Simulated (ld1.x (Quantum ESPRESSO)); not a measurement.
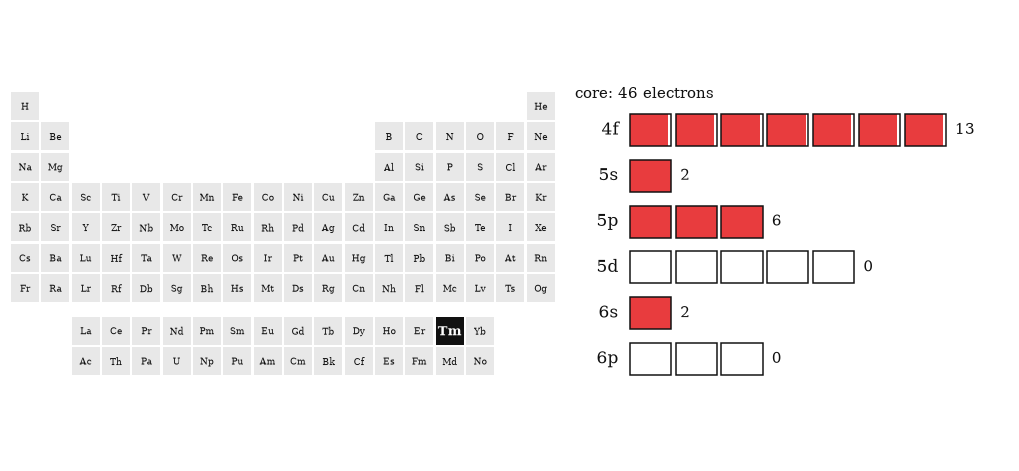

Left, the place of thulium in the periodic table; right, the valence shells of the reference configuration: a box for each of the 2l + 1 orbitals, shaded by the share of the shell that is filled, with the electron count at the right.

## Tm: pseudopotential generation (part 1 of 2)

System: thulium (Tm, Z = 69), core [Kr] 4d10, reference valence 4f13 5s2 5p6 5d0 6s2 6p0, valence charge 23.
Method: ultrasoft potential, PBEsol, scalar-relativistic, made with ld1.x (Quantum ESPRESSO) 7.5.

### Summary

- outcome: generated
- cutoffs needed: 100 Ry and 160 Ry (the cutoffs, on a coarse ladder, from which the occupation-weighted sum of valence levels, in a spherical-Bessel basis at the reference potential, stays within 10 and 1 mRy of its value at 400 Ry); ghost states and empty shells don't enter this sum
- ghost test: no ghost state below the valence levels in the s, p, d, f channels (spherical-Bessel basis up to 400 Ry, 20 bohr box)
- largest excitation error: -28 meV (all-electron minus pseudo) for 4f12 5s2 5p6 5d0 6s0 6p0, out of 7 test configurations
- lowest eigenvalue of the overlap operator S in a Bessel basis (separate test): 0.089 (p channel)
- density cutoff estimated by the generator: 650 Ry
- range over which the phases arctan(r u′/u) at the test radius agree within 0.05 rad (a looser test near the poles than one of phase shifts): s: over the whole range computed; p: up to about 2.7 Ry; d: up to about 2.6 Ry; f: over the whole range computed
- hardware: 1 CPU thread, shared host
- wall time: 4 s

### The input
```
 &input
   title='Tm', zed=69., rel=1, dft='PBESOL', iswitch=3,
   config='[Xe] 4f13 5d0 6s2 6p0',
   nld=4, rlderiv=3.95, eminld=-6.0, emaxld=5.0, deld=0.02
 /
 &inputp
   pseudotype=3, tm=.true., lloc=-2, rcloc=2.65,
   nlcc=.true., rcore=1.45,
   which_augfun='PSQ', rmatch_augfun=0.95,
   file_pseudopw='Tm.UPF', file_wfcaegen='ae.wfc', file_wfcncgen='nc.wfc', file_beta='beta', file_chi='chi', file_wfcusgen='us.wfc'
 /
8
5S  1  0   2.00   0.00  1.60  1.70  0.0
6S  2  0   2.00   0.00  1.60  1.70  0.0
5P  2  1   6.00   0.00  2.15  2.40  0.0
6P  3  1   0.00   0.00  2.15  2.40  0.0
5D  3  2   0.00   0.00  3.40  3.65  0.0
5D  3  2   0.00   1.40  3.40  3.65  0.0
4F  4  3  13.00   0.00  1.10  1.40  0.0
4F  4  3   0.00   2.70  1.10  1.40  0.0
 &test
   configts(1)='4f13 5s2 5p6 5d0 6s2 6p0'
 /
```

### Input of the test run
```
 &input
   title='Tm', zed=69., rel=1, dft='PBESOL', iswitch=2,
   config='[Xe] 4f13 5d0 6s2 6p0'
 /
 &test
   file_pseudo='Tm.UPF', nconf=8,
   configts(1)='4f13 5s2 5p6 5d0 6s2 6p0',
   configts(2)='4f13 5s2 5p6 5d0 6s1 6p0',
   configts(3)='4f13 5s2 5p6 5d0 6s0 6p0',
   configts(4)='4f12 5s2 5p6 5d0 6s0 6p0',
   configts(5)='4f12 5s2 5p6 5d1 6s2 6p0',
   configts(6)='4f13 5s2 5p6 5d0.5 6s1.5 6p0',
   configts(7)='4f13 5s2 5p6 5d1 6s0 6p0',
   configts(8)='4f13 5s2 5p6 5d1 6s1 6p0'
 /
```

Command:
```bash
ld1.x < Tm.in > Tm.out
```

### Output
```
     Program LD1 v.7.5
     --------------------------- All-electron run ----------------------------

     Tm
     scalar relativistic calculation

     atomic number is 69.00
     dft =PBESOL   lsd =0 sic =0 latt =0  beta=0.20 tr2=1.0E-14
     Exchange-correlation= PBESOL
                           (   1   4  10   8   0   0   0)
     mesh =1269 r(mesh) = 101.07810 a.u. xmin = -7.00 dx = 0.01250
     1 Ry =  13.60569312 eV, c = 137.03599908

     n l     nl                  e(Ry)          e(Ha)          e(eV)
     1 0     1S 1( 2.00)     -4356.1639     -2178.0819    -59268.6290
     2 0     2S 1( 2.00)      -734.9716      -367.4858     -9999.7985
     2 1     2P 1( 6.00)      -648.9680      -324.4840     -8829.6601
     3 0     3S 1( 2.00)      -165.1639       -82.5819     -2247.1691
     3 1     3P 1( 6.00)      -139.1267       -69.5634     -1892.9157
     4 0     4S 1( 2.00)       -32.5141       -16.2571      -442.3770
     4 1     4P 1( 6.00)       -23.9586       -11.9793      -325.9733
     3 2     3D 1(10.00)      -106.9820       -53.4910     -1455.5644
     5 0     5S 1( 2.00)        -3.9264        -1.9632       -53.4213
     5 1     5P 1( 6.00)        -1.9798        -0.9899       -26.9362
     4 2     4D 1(10.00)       -12.6034        -6.3017      -171.4787
     4 3     4F 1(13.00)        -0.2306        -0.1153        -3.1375
     5 2     5D 1( 0.00)        -0.0590        -0.0295        -0.8029
     6 0     6S 1( 2.00)        -0.2860        -0.1430        -3.8919
     6 1     6P 1( 0.00)        -0.0808        -0.0404        -1.0987

     final scf error:  2.8E-15 reached in  34 iterations

     Etot =  -27126.386792 Ry,  -13563.193396 Ha, -369073.294224 eV

     Ekin =   29486.387552 Ry,   14743.193776 Ha,  401182.740335 eV
     Encl =  -66686.233853 Ry,  -33343.116926 Ha, -907312.433327 eV
     Eh   =   10635.161712 Ry,    5317.580856 Ha,  144698.746561 eV
     Exc  =    -561.702202 Ry,    -280.851101 Ha,   -7642.347793 eV

     normalization and overlap integrals

     s(1S/1S) =  1.000000  <r> =   0.0200  <r2> =    0.0005  r(max) =   0.0126
     s(2S/2S) =  1.000000  <r> =   0.0849  <r2> =    0.0085  r(max) =   0.0718
     s(2P/2P) =  1.000000  <r> =   0.0754  <r2> =    0.0069  r(max) =   0.0588
     s(3S/3S) =  1.000000  <r> =   0.2210  <r2> =    0.0558  r(max) =   0.2026
     s(3P/3P) =  1.000000  <r> =   0.2204  <r2> =    0.0563  r(max) =   0.2001
     s(4S/4S) =  1.000000  <r> =   0.4979  <r2> =    0.2800  r(max) =   0.4623
     s(4P/4P) =  1.000000  <r> =   0.5286  <r2> =    0.3180  r(max) =   0.4860
     s(3D/3D) =  1.000000  <r> =   0.1999  <r2> =    0.0469  r(max) =   0.1638
     s(5S/5S) =  1.000000  <r> =   1.2301  <r2> =    1.7066  r(max) =   1.0952
     s(5P/5P) =  1.000000  <r> =   1.4734  <r2> =    2.4817  r(max) =   1.2566
     s(4D/4D) =  1.000000  <r> =   0.5718  <r2> =    0.3798  r(max) =   0.4983
     s(4F/4F) =  1.000001  <r> =   0.8111  <r2> =    0.9287  r(max) =   0.4983
     s(5D/5D) =  1.000000  <r> =   3.7196  <r2> =   18.3534  r(max) =   2.0978
     s(6S/6S) =  1.000000  <r> =   3.9540  <r2> =   17.8552  r(max) =   3.3314
     s(6P/6P) =  1.000000  <r> =   5.8078  <r2> =   39.2421  r(max) =   4.6688

     ------------------------ End of All-electron run ------------------------

     --------------------- Generating US pseudopotential ---------------------

      Generating local potential from pseudized AE potential:
      Matching radius rcloc =   2.6500
      Enforcing V''(0)=0 (lloc=-2)

      Local pseudo, rcloc= 2.627 Estimated cut-off energy=     4.88 Ry

      Computing core charge for nlcc:

       r > 1.46 : true rho core
       r < 1.46 : rho core = a sin(br)/r    a=   0.39  b=   1.97

      Integrated core pseudo-charge :   0.33
      Wfc-us  5S rcutus= 1.718  Estimated cut-off energy=    17.92 Ry
      Wfc-us  6S rcutus= 1.718  Estimated cut-off energy=    33.79 Ry
      Wfc-us  5P rcutus= 2.377  Estimated cut-off energy=    15.09 Ry
      Wfc-us  6P rcutus= 2.377  Estimated cut-off energy=    27.95 Ry
      Wfc-us  5D rcutus= 3.636  Estimated cut-off energy=     8.57 Ry
      Wfc-us  5D rcutus= 3.636  Estimated cut-off energy=     8.18 Ry
      Wfc-us  4F rcutus= 1.406  Estimated cut-off energy=    80.66 Ry
      Wfc-us  4F rcutus= 1.406  Estimated cut-off energy=    69.02 Ry

      Problem with multipole  3  1:  6  2 l3=  3     -0.0000192

     Q pseudized with Bessel functions
     Expected ecutrho=     649.5121 due to l1=  3   l2=  3

     ------------------- End of pseudopotential generation -------------------

     --------------------------- All-electron run ----------------------------

     Tm
     scalar relativistic calculation

     atomic number is 69.00
     dft =PBESOL   lsd =0 sic =0 latt =0  beta=0.20 tr2=1.0E-14
     Exchange-correlation= PBESOL
                           (   1   4  10   8   0   0   0)
     mesh =1269 r(mesh) = 101.07810 a.u. xmin = -7.00 dx = 0.01250
     1 Ry =  13.60569312 eV, c = 137.03599908

     n l     nl                  e(Ry)          e(Ha)          e(eV)
     1 0     1S 1( 2.00)     -4356.1639     -2178.0819    -59268.6290
     2 0     2S 1( 2.00)      -734.9716      -367.4858     -9999.7985
     2 1     2P 1( 6.00)      -648.9680      -324.4840     -8829.6601
     3 0     3S 1( 2.00)      -165.1639       -82.5819     -2247.1691
     3 1     3P 1( 6.00)      -139.1267       -69.5634     -1892.9157
     4 0     4S 1( 2.00)       -32.5141       -16.2571      -442.3770
     4 1     4P 1( 6.00)       -23.9586       -11.9793      -325.9733
     3 2     3D 1(10.00)      -106.9820       -53.4910     -1455.5644
     5 0     5S 1( 2.00)        -3.9264        -1.9632       -53.4213
     5 1     5P 1( 6.00)        -1.9798        -0.9899       -26.9362
     4 2     4D 1(10.00)       -12.6034        -6.3017      -171.4787
     4 3     4F 1(13.00)        -0.2306        -0.1153        -3.1375
     5 2     5D 1( 0.00)        -0.0590        -0.0295        -0.8029
     6 0     6S 1( 2.00)        -0.2860        -0.1430        -3.8919
     6 1     6P 1( 0.00)        -0.0808        -0.0404        -1.0987

     final scf error:  2.8E-15 reached in  34 iterations

     Etot =  -27126.386792 Ry,  -13563.193396 Ha, -369073.294224 eV

     Ekin =   29486.387552 Ry,   14743.193776 Ha,  401182.740335 eV
     Encl =  -66686.233853 Ry,  -33343.116926 Ha, -907312.433327 eV
     Eh   =   10635.161712 Ry,    5317.580856 Ha,  144698.746561 eV
     Exc  =    -561.702202 Ry,    -280.851101 Ha,   -7642.347793 eV

     normalization and overlap integrals

     s(1S/1S) =  1.000000  <r> =   0.0200  <r2> =    0.0005  r(max) =   0.0126
     s(2S/2S) =  1.000000  <r> =   0.0849  <r2> =    0.0085  r(max) =   0.0718
     s(2P/2P) =  1.000000  <r> =   0.0754  <r2> =    0.0069  r(max) =   0.0588
     s(3S/3S) =  1.000000  <r> =   0.2210  <r2> =    0.0558  r(max) =   0.2026
     s(3P/3P) =  1.000000  <r> =   0.2204  <r2> =    0.0563  r(max) =   0.2001
     s(4S/4S) =  1.000000  <r> =   0.4979  <r2> =    0.2800  r(max) =   0.4623
     s(4P/4P) =  1.000000  <r> =   0.5286  <r2> =    0.3180  r(max) =   0.4860
     s(3D/3D) =  1.000000  <r> =   0.1999  <r2> =    0.0469  r(max) =   0.1638
     s(5S/5S) =  1.000000  <r> =   1.2301  <r2> =    1.7066  r(max) =   1.0952
     s(5P/5P) =  1.000000  <r> =   1.4734  <r2> =    2.4817  r(max) =   1.2566
     s(4D/4D) =  1.000000  <r> =   0.5718  <r2> =    0.3798  r(max) =   0.4983
     s(4F/4F) =  1.000001  <r> =   0.8111  <r2> =    0.9287  r(max) =   0.4983
     s(5D/5D) =  1.000000  <r> =   3.7196  <r2> =   18.3534  r(max) =   2.0978
     s(6S/6S) =  1.000000  <r> =   3.9540  <r2> =   17.8552  r(max) =   3.3314
     s(6P/6P) =  1.000000  <r> =   5.8078  <r2> =   39.2421  r(max) =   4.6688

     ------------------------ End of All-electron run ------------------------

     Computing logarithmic derivative in   3.94387
     Computing logarithmic derivative in   3.94387
     Computing the partial wave expansion
     R is outside the sphere for l=    0 j= 0.00
     R is outside the sphere for l=    0 j= 0.00
     R is outside the sphere for l=    1 j= 0.00
     R is outside the sphere for l=    1 j= 0.00
     R is outside the sphere for l=    2 j= 0.00
     R is outside the sphere for l=    2 j= 0.00
     R is outside the sphere for l=    3 j= 0.00
     R is outside the sphere for l=    3 j= 0.00

     ---------------------- Testing the pseudopotential ----------------------

     Tm
     scalar relativistic calculation

     atomic number is 69.00   valence charge is 23.00
     dft =PBESOL   lsd =0 sic =0 latt =0  beta=0.20 tr2=1.0E-14
     mesh =1269 r(mesh) = 101.07810 xmin = -7.00 dx = 0.01250

     n l     nl             e AE (Ry)        e PS (Ry)    De AE-PS (Ry)
     4 3     4F   1(13.00)       -0.23060       -0.23057       -0.00003
     1 0     5S   1( 2.00)       -3.92639       -3.92636       -0.00003
     2 1     5P   1( 6.00)       -1.97978       -1.97975       -0.00003
     3 2     5D   1( 0.00)       -0.05901       -0.05900       -0.00001
     2 0     6S   1( 2.00)       -0.28605       -0.28604       -0.00001
     3 1     6P   1( 0.00)       -0.08075       -0.08075       -0.00000

     eps = 6.0E-15  iter = 11

     Etot =  -27126.386792 Ry,  -13563.193396 Ha, -369073.294224 eV
     Etotps =  -437.234802 Ry,    -218.617401 Ha,   -5948.882536 eV

     Ekin =      79.129151 Ry,      39.564576 Ha,    1076.606950 eV
     Encl =    -854.521699 Ry,    -427.260850 Ha,  -11626.360010 eV
     Ehrt =     425.892891 Ry,     212.946446 Ha,    5794.567980 eV
     Ecxc =     -40.639929 Ry,     -20.319964 Ha,    -552.934396 eV
     (Ecc =      -0.178643 Ry,      -0.089321 Ha,      -2.430558 eV)
     Epseu=     -47.095216 Ry,     -23.547608 Ha,    -640.763060 eV

     ---------------------- End of pseudopotential test ----------------------
```

### Output of the test run (extracts)
```
     ---------------------- Testing the pseudopotential ----------------------

     Tm
     scalar relativistic calculation

     atomic number is 69.00   valence charge is 23.00
     dft =PBESOL   lsd =0 sic =0 latt =0  beta=0.20 tr2=1.0E-14
     mesh =1269 r(mesh) = 101.07810 xmin = -7.00 dx = 0.01250

     n l     nl             e AE (Ry)        e PS (Ry)    De AE-PS (Ry)
     4 3     4F   1(13.00)       -0.23060       -0.23057       -0.00003
     1 0     5S   1( 2.00)       -3.92639       -3.92636       -0.00003
     2 1     5P   1( 6.00)       -1.97978       -1.97975       -0.00003
     3 2     5D   1( 0.00)       -0.05901       -0.05900       -0.00001
     2 0     6S   1( 2.00)       -0.28605       -0.28604       -0.00001
     3 1     6P   1( 0.00)       -0.08075       -0.08075       -0.00000

     eps = 8.2E-15  iter = 11

     Etot =  -27126.386792 Ry,  -13563.193396 Ha, -369073.294222 eV
     Etotps =  -437.234803 Ry,    -218.617402 Ha,   -5948.882555 eV

     Ekin =      79.129151 Ry,      39.564575 Ha,    1076.606942 eV
     Encl =    -854.521701 Ry,    -427.260850 Ha,  -11626.360027 eV
     Ehrt =     425.892892 Ry,     212.946446 Ha,    5794.567996 eV
     Ecxc =     -40.639929 Ry,     -20.319964 Ha,    -552.934397 eV
     (Ecc =      -0.178643 Ry,      -0.089321 Ha,      -2.430558 eV)
     Epseu=     -47.095217 Ry,     -23.547608 Ha,    -640.763069 eV

     ---------------------- End of pseudopotential test ----------------------

     ---------------------- Testing the pseudopotential ----------------------

     Tm
     scalar relativistic calculation

     atomic number is 69.00   valence charge is 23.00
     dft =PBESOL   lsd =0 sic =0 latt =0  beta=0.20 tr2=1.0E-14
     mesh =1269 r(mesh) = 101.07810 xmin = -7.00 dx = 0.01250

     n l     nl             e AE (Ry)        e PS (Ry)    De AE-PS (Ry)
     4 3     4F   1(13.00)       -0.72063       -0.71995       -0.00068
     1 0     5S   1( 2.00)       -4.42226       -4.42221       -0.00005
     2 1     5P   1( 6.00)       -2.47462       -2.47452       -0.00010
     3 2     5D   1( 0.00)       -0.48335       -0.48325       -0.00011
     2 0     6S   1( 1.00)       -0.67266       -0.67260       -0.00006
     3 1     6P   1( 0.00)       -0.40139       -0.40134       -0.00005

     eps = 2.3E-16  iter =  9

     Etot =  -27125.911259 Ry,  -13562.955630 Ha, -369066.824272 eV
     Etotps =  -436.759141 Ry,    -218.379570 Ha,   -5942.410837 eV
     dEtot_ae =       0.475533 Ry
     dEtot_ps =       0.475663 Ry,   Delta E=      -0.000130 Ry

     Ekin =      78.780496 Ry,      39.390248 Ha,    1071.863259 eV
     Encl =    -843.159856 Ry,    -421.579928 Ha,  -11471.774251 eV
     Ehrt =     414.898909 Ry,     207.449454 Ha,    5644.987227 eV
     Ecxc =     -40.348304 Ry,     -20.174152 Ha,    -548.966646 eV
     (Ecc =      -0.178643 Ry,      -0.089321 Ha,      -2.430558 eV)
     Epseu=     -46.930386 Ry,     -23.465193 Ha,    -638.520427 eV

     ---------------------- End of pseudopotential test ----------------------

     ---------------------- Testing the pseudopotential ----------------------

     Tm
     scalar relativistic calculation

     atomic number is 69.00   valence charge is 23.00
     dft =PBESOL   lsd =0 sic =0 latt =0  beta=0.20 tr2=1.0E-14
     mesh =1269 r(mesh) = 101.07810 xmin = -7.00 dx = 0.01250

     n l     nl             e AE (Ry)        e PS (Ry)    De AE-PS (Ry)
     4 3     4F   1(13.00)       -1.29225       -1.29088       -0.00137
     1 0     5S   1( 2.00)       -5.00173       -5.00189        0.00016
     2 1     5P   1( 6.00)       -3.04993       -3.04995        0.00002
     3 2     5D   1( 0.00)       -0.98175       -0.98180        0.00006
     2 0     6S   1( 0.00)       -1.09336       -1.09339        0.00003
     3 1     6P   1( 0.00)       -0.75031       -0.75042        0.00011

     eps = 4.7E-15  iter = 13

     Etot =  -27125.030639 Ry,  -13562.515320 Ha, -369054.842832 eV
     Etotps =  -435.878204 Ry,    -217.939102 Ha,   -5930.425086 eV
     dEtot_ae =       1.356152 Ry
     dEtot_ps =       1.356599 Ry,   Delta E=      -0.000447 Ry

     Ekin =      78.096833 Ry,      39.048416 Ha,    1062.561540 eV
     Encl =    -829.869077 Ry,    -414.934539 Ha,  -11290.943995 eV
     Ehrt =     402.565476 Ry,     201.282738 Ha,    5477.182332 eV
     Ecxc =     -40.056734 Ry,     -20.028367 Ha,    -544.999628 eV
     (Ecc =      -0.178643 Ry,      -0.089321 Ha,      -2.430558 eV)
     Epseu=     -46.614702 Ry,     -23.307351 Ha,    -634.225335 eV

     ---------------------- End of pseudopotential test ----------------------

     ---------------------- Testing the pseudopotential ----------------------

     Tm
     scalar relativistic calculation

     atomic number is 69.00   valence charge is 23.00
     dft =PBESOL   lsd =0 sic =0 latt =0  beta=0.20 tr2=1.0E-14
     mesh =1269 r(mesh) = 101.07810 xmin = -7.00 dx = 0.01250

     n l     nl             e AE (Ry)        e PS (Ry)    De AE-PS (Ry)
     4 3     4F   1(12.00)       -2.63062       -2.64464        0.01402  !
     1 0     5S   1( 2.00)       -6.16866       -6.16838       -0.00028
     2 1     5P   1( 6.00)       -4.13715       -4.13787        0.00072
     3 2     5D   1( 0.00)       -1.83583       -1.84160        0.00576  !
     2 0     6S   1( 0.00)       -1.74596       -1.74627        0.00031
     3 1     6P   1( 0.00)       -1.30062       -1.30208        0.00146

     eps = 5.9E-16  iter = 12

     Etot =  -27123.085688 Ry,  -13561.542844 Ha, -369028.380419 eV
     Etotps =  -433.931625 Ry,    -216.965812 Ha,   -5903.940525 eV
     dEtot_ae =       3.301104 Ry
     dEtot_ps =       3.303178 Ry,   Delta E=      -0.002075 Ry

     Ekin =      76.453642 Ry,      38.226821 Ha,    1040.204785 eV
     Encl =    -801.579487 Ry,    -400.789743 Ha,  -10906.044510 eV
     Ehrt =     376.365664 Ry,     188.182832 Ha,    5120.715725 eV
     Ecxc =     -38.663593 Ry,     -19.331796 Ha,    -526.044978 eV
     (Ecc =      -0.178643 Ry,      -0.089321 Ha,      -2.430558 eV)
     Epseu=     -46.507851 Ry,     -23.253925 Ha,    -632.771547 eV

     ---------------------- End of pseudopotential test ----------------------

     ---------------------- Testing the pseudopotential ----------------------

     Tm
     scalar relativistic calculation

     atomic number is 69.00   valence charge is 23.00
     dft =PBESOL   lsd =0 sic =0 latt =0  beta=0.20 tr2=1.0E-14
     mesh =1269 r(mesh) = 101.07810 xmin = -7.00 dx = 0.01250

     n l     nl             e AE (Ry)        e PS (Ry)    De AE-PS (Ry)
     4 3     4F   1(12.00)       -0.70535       -0.71256        0.00721  !
     1 0     5S   1( 2.00)       -4.24002       -4.23901       -0.00101
     2 1     5P   1( 6.00)       -2.23463       -2.23311       -0.00152
     3 2     5D   1( 1.00)       -0.14650       -0.14650        0.00000
     2 0     6S   1( 2.00)       -0.33151       -0.33099       -0.00052
     3 1     6P   1( 0.00)       -0.09651       -0.09636       -0.00015

     eps = 1.4E-15  iter = 13

     Etot =  -27126.022825 Ry,  -13563.011413 Ha, -369068.342209 eV
     Etotps =  -436.870890 Ry,    -218.435445 Ha,   -5943.931263 eV
     dEtot_ae =       0.363966 Ry
     dEtot_ps =       0.363913 Ry,   Delta E=       0.000053 Ry

     Ekin =      77.640654 Ry,      38.820327 Ha,    1056.354919 eV
     Encl =    -846.001918 Ry,    -423.000959 Ha,  -11510.442476 eV
     Ehrt =     417.386564 Ry,     208.693282 Ha,    5678.833508 eV
     Ecxc =     -39.971807 Ry,     -19.985903 Ha,    -543.844138 eV
     (Ecc =      -0.178643 Ry,      -0.089321 Ha,      -2.430558 eV)
     Epseu=     -45.924384 Ry,     -22.962192 Ha,    -624.833074 eV

     ---------------------- End of pseudopotential test ----------------------
```

(Continued in part 2.)
